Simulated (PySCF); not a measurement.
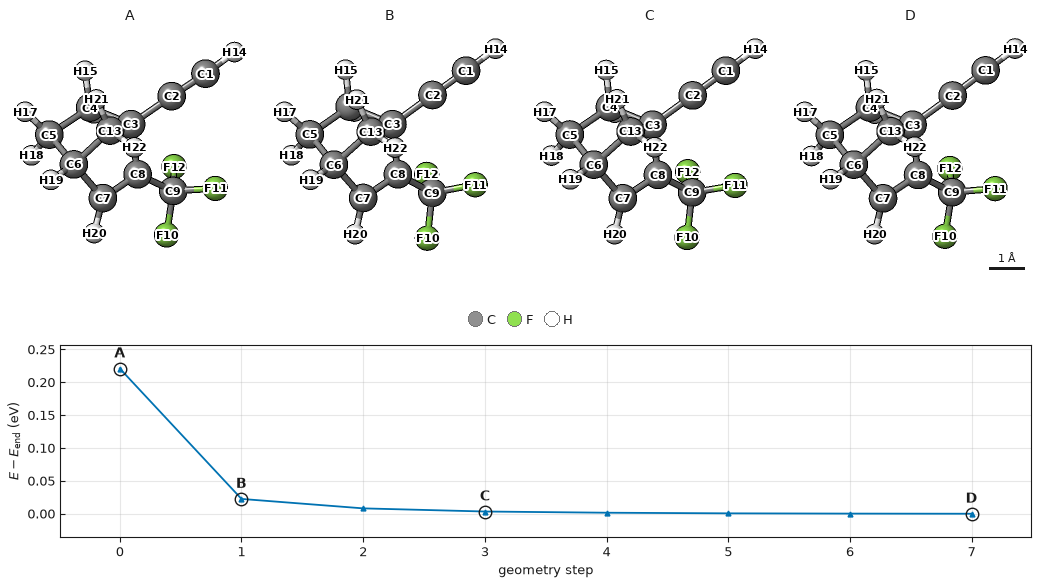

Frames of a relaxation of C₁₀H₉F₃, marked on the history of the run. The picture is a ball-and-stick view, seen at a tilt.

The start comes from GFN2-xTB. Its atoms were then displaced at random by about 0.01 Å.

All numbers below come from PBE0-D3(BJ)/def2-SVP geometry optimisation, gas phase in PySCF. 

Q: Describe the path.

A: The atom that moves furthest after the best rigid fit is an F atom (0.13 Å). By element the largest moves are F 0.13 Å, C 0.12 Å, H 0.12 Å. Near-neighbour distances that change, for instance: C–H 1.055 → 1.098 Å, C–C 1.527 → 1.568 Å, C–H 1.073 → 1.101 Å, C–C 1.465 → 1.489 Å. Bond angles that change, for instance: C–C–H 176.0° → 179.2°, C–C–H 108.9° → 112.0°, C–C–H 129.2° → 126.2°. The energy falls by 0.221 eV in 7 geometry steps. Cost: 89 s on 2 threads of AMD EPYC 9R45 96-Core Processor, on a shared host. From step 0 to 1: an F atom moves most (0.33 Å), energy −0.198 eV. From step 1 to 3: F atoms move most (0.09 Å), energy −0.019 eV. From step 3 to 7: an F atom moves most (0.12 Å), energy −0.003 eV.

| step | E − E(0), eV |
| --- | --- |
| 0 | 0.0000 |
| 1 | -0.1985 |
| 2 | -0.2128 |
| 3 | -0.2176 |
| 4 | -0.2194 |
| 5 | -0.2204 |
| 6 | -0.2208 |
| 7 | -0.2210 |
